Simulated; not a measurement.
System: ThSi2Pt2, space group I4/mmm (No. 139), 5 atoms in the cell, a structure borrowed from another compound.

```yaml
crystal:
  lattice:
    - [0.00000, 4.21454, 0.00000]
    - [4.21454, 0.00000, 0.00000]
    - [2.10727, 2.10727, -5.11416]
  atoms:
    - { symbol: Si, position: [0.37000, 0.37000, 0.26000] }
    - { symbol: Si, position: [0.63000, 0.63000, 0.74000] }
    - { symbol: Th, position: [0.00000, 0.00000, 0.00000] }
    - { symbol: Pt, position: [0.75000, 0.25000, 0.50000] }
    - { symbol: Pt, position: [0.25000, 0.75000, 0.50000] }
```

Computed with an electronic-structure code: DFT with r2SCAN, PAW plane waves, no spin polarisation, 9×9×7 k mesh, 500 eV cutoff.

What does the calculation give for the electronic structure? The path is Γ–X–P–N–Γ–M–S.

A metal: 2 bands cross the Fermi level along this path. Bands cross the Fermi level on Γ–X, P–N, N–Γ, Γ–M and M–S, and not on X–P. At S the nearest levels lie 0.56 eV below and 1.50 eV above the Fermi level. The density of states at the Fermi level is about 2.7 per eV and cell (mean within 0.25 eV), or 0.55 per atom.

The structure was built from a prototype or by substitution, so it need not be a known phase. The atoms aren't at rest in this cell (largest force 1.3 eV/Å), so the relaxed material can differ. Spin-orbit coupling is left out, which matters for Th and Pt.

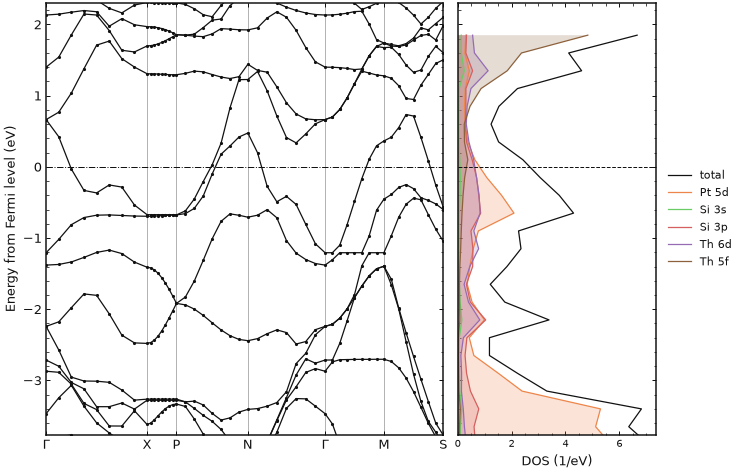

Band structure and density of states. Energies are counted from the Fermi level. The path runs straight from each named point to the next. The partial curves are projected on Löwdin-orthogonalised atomic shells.

Timing: the run behind this (5 atoms in its input) needed 79 s (wall time) on one thread (processor not recorded). The program was a development build.
